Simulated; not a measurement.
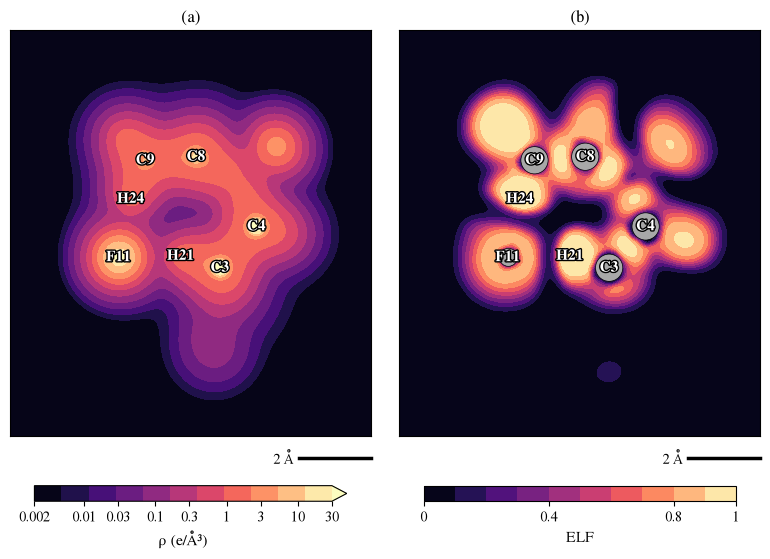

*C₈H₁₄F₄O₂S (charge −1, doublet). (a) electron density; (b) ELF on the plane of atoms C4, C3 and H21. Grey discs cover the atomic cores in the ELF map.*

Geometry: r2SCAN-D4/def2-SVP; at this geometry the atoms fall into two loosely joined parts.

Computed with an electronic-structure code, UKS PBE0-D4/def2-SVP.

Input

```
crystal:
  periodic: [false, false, false]
  atoms:
    - {symbol: C, position_ang: [-1.035943, -2.192189, -1.180242]}
    - {symbol: C, position_ang: [-1.796798, -1.233822, -0.263581]}
    - {symbol: C, position_ang: [-0.828667, -0.169273, 0.258921]}
    - {symbol: C, position_ang: [-0.046990, -0.598634, 1.495135]}
    - {symbol: C, position_ang: [1.389525, -0.110606, 1.556664]}
    - {symbol: F, position_ang: [1.909387, -0.540888, 2.772307]}
    - {symbol: F, position_ang: [1.428344, 1.261815, 1.599724]}
    - {symbol: C, position_ang: [2.287660, -0.564511, 0.449871]}
    - {symbol: C, position_ang: [2.637778, 0.237532, -0.730051]}
    - {symbol: F, position_ang: [2.155527, -1.907464, 0.241561]}
    - {symbol: F, position_ang: [0.289887, 0.537880, -2.212912]}
    - {symbol: S, position_ang: [-1.688089, 1.440394, 0.539706]}
    - {symbol: C, position_ang: [-0.657121, 2.580154, -0.383871]}
    - {symbol: O, position_ang: [-1.662466, 1.789341, 1.979731]}
    - {symbol: O, position_ang: [-3.000580, 1.410854, -0.147019]}
    - {symbol: H, position_ang: [-0.557864, -1.584826, -1.969804]}
    - {symbol: H, position_ang: [-0.234268, -2.726495, -0.642177]}
    - {symbol: H, position_ang: [-1.705629, -2.944454, -1.630845]}
    - {symbol: H, position_ang: [-2.296692, -1.760324, 0.573585]}
    - {symbol: H, position_ang: [-2.587456, -0.727598, -0.837645]}
    - {symbol: H, position_ang: [-0.191962, 0.088693, -0.635916]}
    - {symbol: H, position_ang: [-0.547019, -0.257764, 2.418095]}
    - {symbol: H, position_ang: [0.010976, -1.698840, 1.522703]}
    - {symbol: H, position_ang: [1.732400, 0.363278, -1.426981]}
    - {symbol: H, position_ang: [3.455100, -0.250057, -1.287712]}
    - {symbol: H, position_ang: [2.962662, 1.241241, -0.415849]}
    - {symbol: H, position_ang: [0.210976, 2.832987, 0.238190]}
    - {symbol: H, position_ang: [-0.343356, 2.025789, -1.303329]}
    - {symbol: H, position_ang: [-1.289318, 3.457808, -0.578259]}
basis:
  gaussian: {orbitals: def2-SVP, initial_orbitals: start.molden}
total_charge: -1
magnetization: {spin_polarized: true, initial_magnetization: 1}
hamiltonian: {xc: pbe0, dispersion: d4}
scf: {omitted_lower_state_checks: [starts]}
output: {orbitals: {seedname: orbitals}}
```

Launched as:

```sh
dft run in.yaml --threads 4 --pin off --events-out ev --progress --plain --max-ram 6963MiB
```

### What does the map show?

The plane passes through C, F and H nuclei. C–C (1.47 Å): ρ at the midpoint is about 1.8 e/Å³; the ELF peaks at about 0.95 between the atoms, as expected for localised, covalent bonding. C–C (1.52 Å): ρ is about 1.6 e/Å³ halfway; the ELF peaks at about 0.95 between the atoms: localised, covalent bonding. The ELF also peaks beside F6, away from the bonds: non-bonding electrons, paired or unpaired.

The PBE0-D4/def2-SVP single point behind this (29 atoms in its input) took 25 s of wall time on 4 threads of Arm Neoverse V2. The host was shared, and the program was a development build.
